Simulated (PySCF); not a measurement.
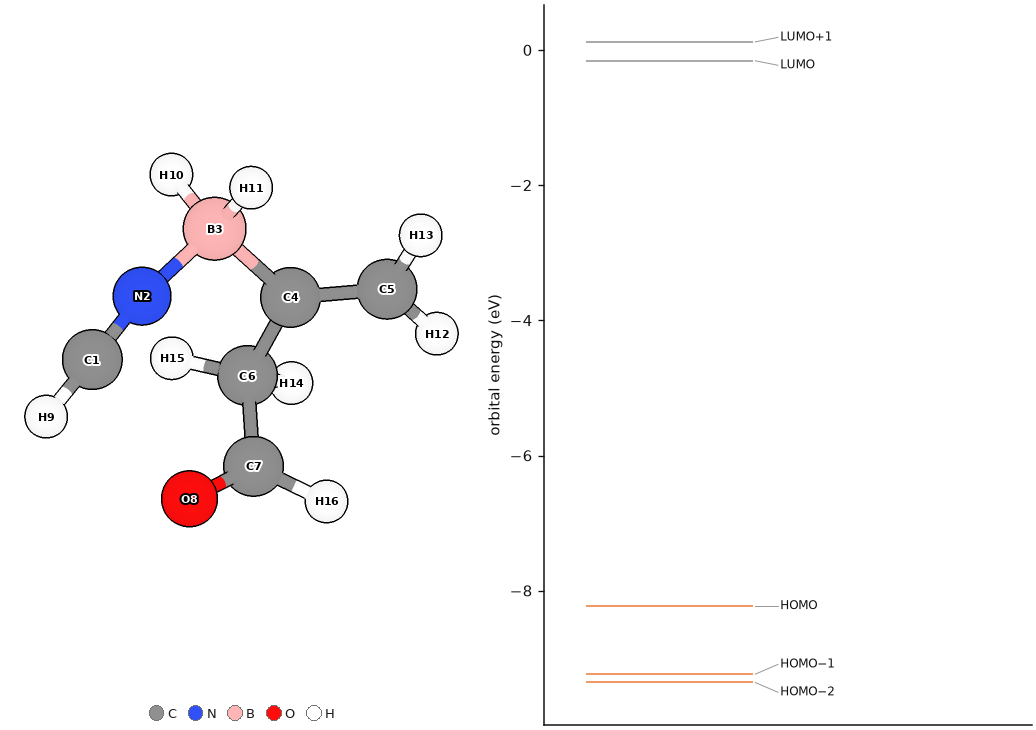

C₅H₈BNO, SMILES C#[N+][BH2-]C(=C)CC=O. Kohn-Sham orbital energies near the frontier, CAM-B3LYP/def2-SVPD with PySCF 2.14.0, at a GFN2-xTB geometry (no frequency check), isolated molecule; empty levels in grey, levels within 0.03 eV side by side.

### Where do the frontier orbitals lie?

HOMO at −8.23 eV, LUMO at −0.16 eV, 8.07 eV apart.

### List the levels with the atoms that carry most of them (a dash for levels above zero or within 0.03 eV of another, where shares mean little).

| orbital | energy (eV) | Löwdin shares |
| --- | --- | --- |
| LUMO+1 | 0.12 | – |
| LUMO | −0.16 | C1 21 %, C7 18 %, N2 17 % |
| HOMO | −8.23 | C5 32 %, C4 27 %, O8 7 % |
| HOMO−1 | −9.24 | O8 41 %, C7 12 %, C6 10 % |
| HOMO−2 | −9.36 | C4 23 %, B3 22 %, N2 8 % |

Caveats: the tight-binding geometry is rougher than a DFT one and adds to the error; one conformer of a flexible molecule; empty levels above zero depend strongly on the basis.

Time and hardware: the TDDFT CAM-B3LYP/def2-SVPD run behind this (16 atoms in its input) took 2 min on one thread of Arm Neoverse V1, with a peak memory of 1 GiB. The host was shared with other jobs, which can slow a run.
